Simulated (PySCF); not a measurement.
## Electronic structure of CH4FGe (SMILES F[CH2][GeH2]) (doublet) in real space

```xyz
7

F    -1.5145    0.5893    0.9317
C    -0.8247   -0.1266   -0.0108
Ge    1.1460   -0.2154    0.5032
H    -0.9036    0.4155   -0.9572
H    -1.3010   -1.1051   -0.0947
H     1.7817   -0.8178   -0.7899
H     1.6194    1.2650    0.3907
```

Geometry: GFN2-xTB.

Level of theory: PySCF, UKS B3LYP, def2-TZVP-core on Ge, pcH-1 on C F H, non-relativistic, mean-field spin-orbit, GIAO.

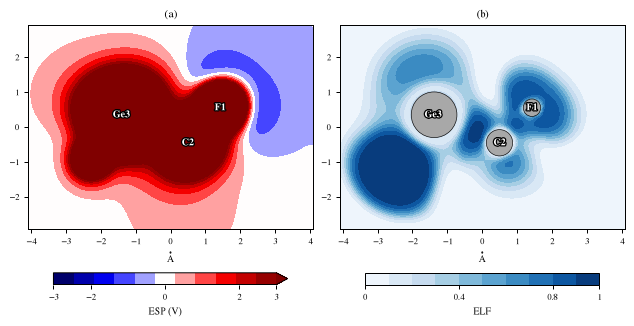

Figure 1. (a) molecular electrostatic potential; (b) ELF on the plane of atoms F1, C2 and Ge3. Grey discs cover the atomic cores in the ELF map.

### Interpret the plot.

- The plane passes through F, C and Ge nuclei.
- C–F (1.37 Å): the ELF peaks at about 0.85 between the atoms: a polar covalent bond.
- C–Ge (2.04 Å): the ELF peaks at about 0.95 in the valence shell of C, 0.7 Å from its nucleus, and is about 0.75 at the midpoint.
- The ELF also peaks beside F1, away from the bonds: non-bonding electrons, paired or unpaired.
- Outside the dense part of the molecule the potential is most negative (−1.1 V) near F1.

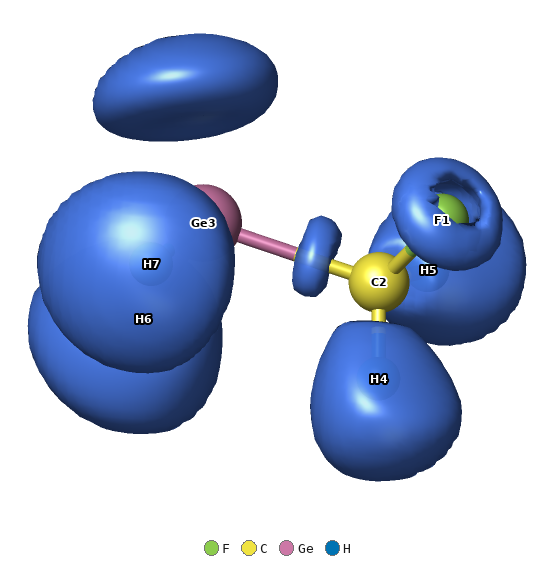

Figure 2. Isosurface of the electron localisation function at 0.85 (blue), seen from one side. Core shells and regions of very low density are left out.

### Describe the localisation domains.

The ELF exceeds this value in four regions around hydrogen nuclei, one lobe of the valence shell of C pointing towards Ge (polar bonds), one lobe on Ge, pointing away from the bonds (non-bonding electrons) and one region wrapped around F (its valence shell).

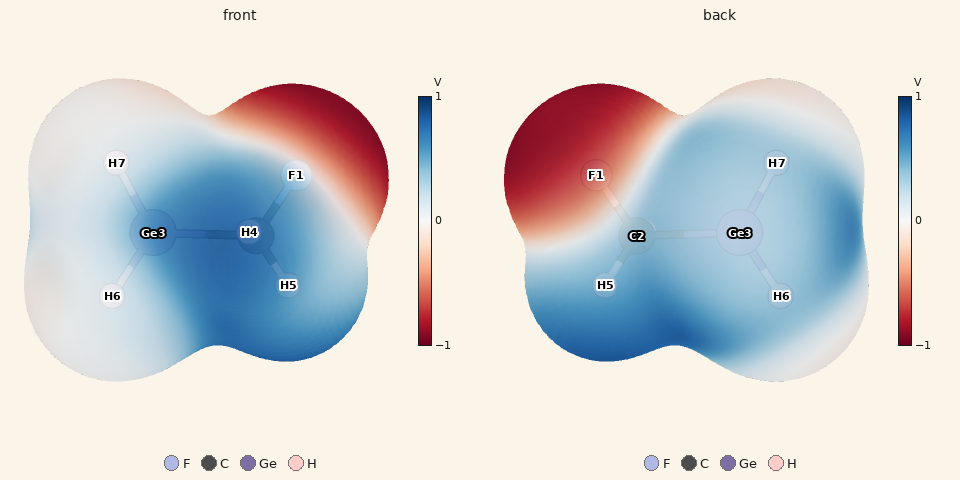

Figure 3. The molecular electrostatic potential painted on the density surface at 0.001 e/bohr³, seen from the front and from behind; red is negative and blue positive.

### Describe the electrostatic potential map.

The most negative region (about −0.9 V) lies over F1, the most positive (about +0.8 V) over Ge3, H4 and H5.

Timing: the PySCF run behind this (7 atoms in its input) needed 41 s of wall time on one thread of Arm Neoverse V2, with a peak memory of 0.69 GiB. The host was shared with other jobs.
